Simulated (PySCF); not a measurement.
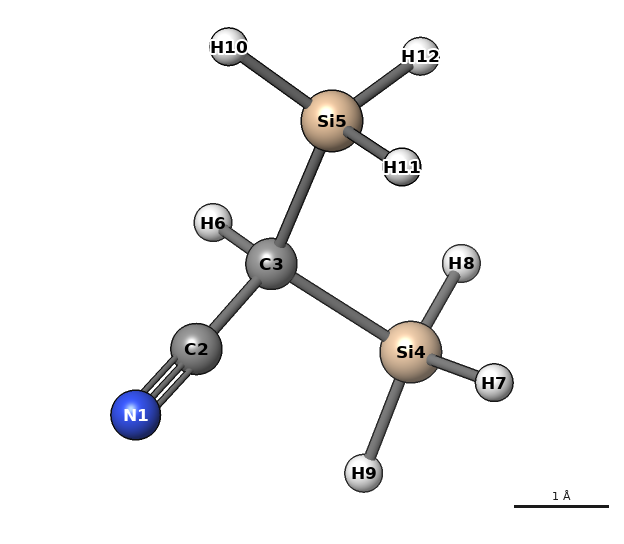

The atoms are numbered. Geometry: a frame of a GFN2-xTB molecular-dynamics simulation, not a minimum.

Give the bond lengths.

| bond | length (Å) | order |
| --- | --- | --- |
| N1–C2 | 1.151 | triple |
| C2–C3 | 1.411 | single |
| C3–Si4 | 1.885 | single |
| C3–Si5 | 1.989 | single |
| C3–H6 | 1.117 | single |
| Si4–H7 | 1.374 | single |
| Si4–H8 | 1.501 | single |
| Si4–H9 | 1.519 | single |
| Si5–H10 | 1.456 | single |
| Si5–H11 | 1.447 | single |
| Si5–H12 | 1.505 | single |

Cost: the PBE0/pcSseg-1 NMR shielding run behind this (12 atoms in its input) took 28 s on one thread (processor not recorded).
